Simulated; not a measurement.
# Neighbours in AlN, shell by shell

AlN, cubic, space group F4̄3m (No. 216); a = 4.369 Å. The picture shows the structure after relaxing cell and atoms with r²SCAN.

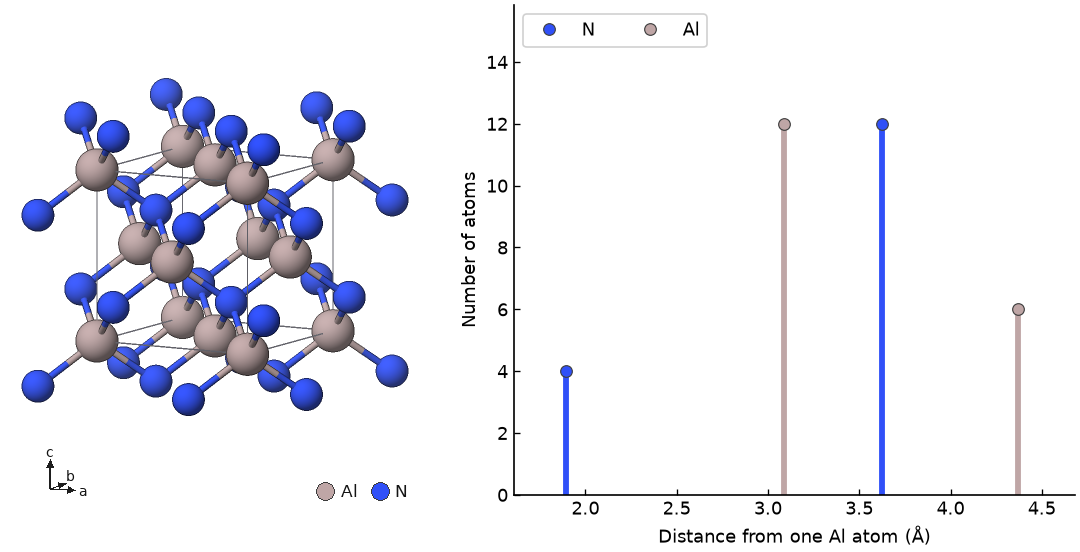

Counting outward from one Al, the atoms come in shells: 4 N at 1.89 Å, 12 Al at 3.09 Å, 12 N at 3.62 Å and 6 Al at 4.37 Å. These are the distances at which a pair distribution function of the crystal peaks. The nearest other Al atoms lie 3.09 Å away, 1.63 times as far as the first shell.

```
distance (Å)  element  atoms
       1.892        N      4
       3.090       Al     12
       3.623        N     12
       4.369       Al      6
```

This arrangement was built for the calculation; it isn't taken from a measured crystal.

The run (cell relaxation, r2SCAN, AlN, 2 atoms, k-mesh 8×8×8, cutoff 600 eV) took 7.1 s on 4 threads of Intel Xeon at 2.50GHz (Skylake/Cascade Lake), shared host.
